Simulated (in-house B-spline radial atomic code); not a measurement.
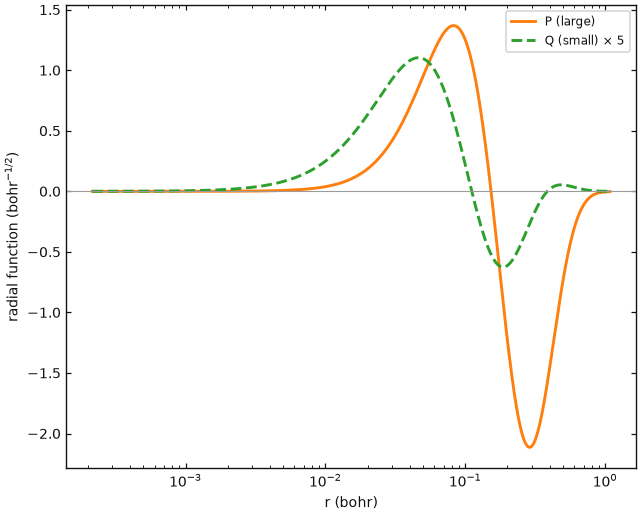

The Np⁵⁶⁺ ion; electrons: [Kr] 4d1 (open shells shared over both j by 2j + 1). Method: Dirac-Coulomb PBEsol, spherical fractional occupations, Fermi nucleus, basis-set limit; computed with an in-house B-spline radial code.

```
Z = 93
electrons = 37.0
configuration = [Kr] 4d1
hamiltonian = dirac
method = pbesol
spin_polarised = False
nucleus = fermi
rms_radius = 5.743554869145866
mass_number = 237
atomic_mass = 237.04817164
speed_of_light = 137.035999084
```

The plot shows the large and small radial components of the 4d3/2 spinor.

What does the plot show?

Answer. The spinor has κ = 2: the large component has l = 2 and 1 radial node (r = 0.153 bohr), the small one has l = 1. The small component carries 0.42 % of the norm; ⟨r⟩ = 0.294 bohr and the eigenvalue is −3380 eV.

Time and hardware: the run behind this took 1.2 s of wall time on one thread (processor not recorded).
